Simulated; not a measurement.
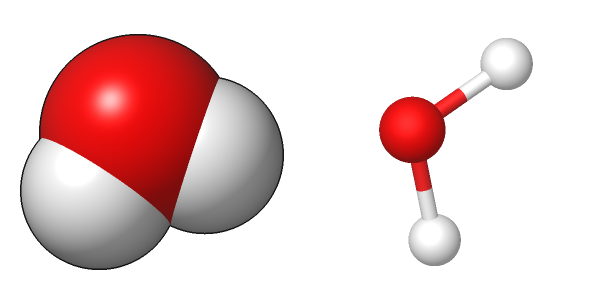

The same structure drawn twice, from different directions. Colours: hydrogen white, oxygen red.

The computed structure is the end point of a PBE0-D4/def2-TZVP optimisation.

Describe the molecule.

It has 3 atoms: 2 hydrogen and 1 oxygen (H2O). The point group is C2v. Coordination: 1 O bent.

More results for the same structure follow; atom numbers are the same in all pictures, views and colours differ.

Charges

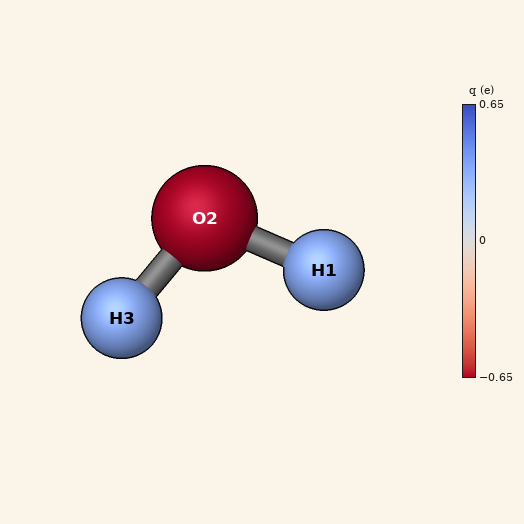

Atoms are coloured by their Mulliken charges. Level of theory: RKS PBE0-D4/def2-TZVP.

List the Mulliken charges.

| atom | value (e) |
| --- | --- |
| H1 | 0.32 |
| O2 | −0.65 |
| H3 | 0.32 |

Electronic properties

Properties computed with CCSD(T)/CBS estimate, frozen core: CCSD(T) correlation extrapolated from def2-TZVPP and def2-QZVPP.

Give the T1 diagnostic at this level.

Answer. 0.008.

Dipole moment

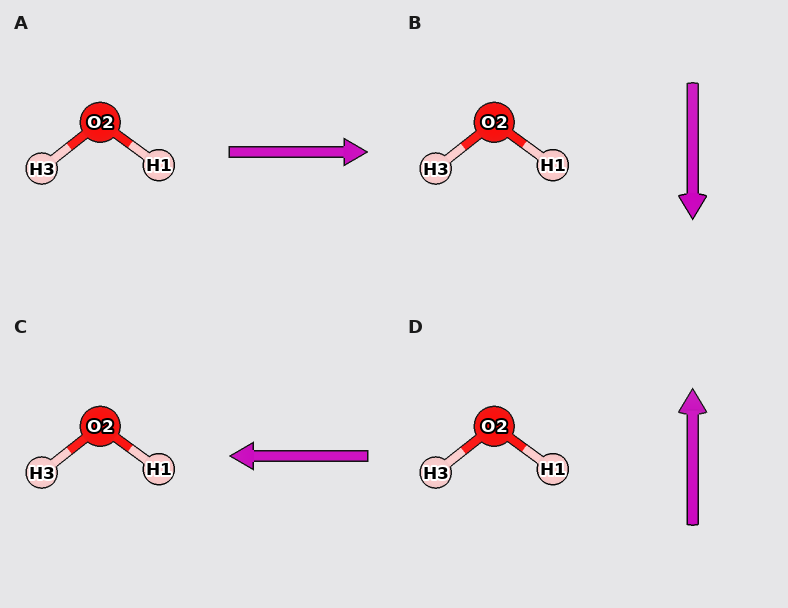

The same molecule four times, each with an arrow. Properties computed with RKS PBE0-D4/def2-TZVP.

Which arrow points along the dipole moment, from the negative to the positive end?

Answer. B. The dipole moment is 2.07 D; it points from the side of O2 to the side of H1, H3 (the outermost atoms at the two ends).

Vibrations

Harmonic vibrations computed with RKS PBE0-D4/def2-TZVP at a stationary point of the same level.

How many vibrational modes are there, and where do they lie?

Answer. 3 modes: 1623, 3851, 3959 cm⁻¹.

Mulliken values depend strongly on the basis set and can even reverse the polarity of a bond.

Wall time of the runs with 3 atoms in the input, where recorded: PBE0-D4/def2-TZVP relaxation, 0.45 s; PBE0-D4/def2-TZVP vibrational analysis, 0.5 s. They ran on 4 threads of AMD EPYC 7R13. Launch command: `dft run in.yaml --threads 4 --pin off --events-out ev --progress --plain --max-ram 63488MiB --backend cpu`. This isn't a like-for-like benchmark. The hosts were shared with other jobs. The program was a development build.
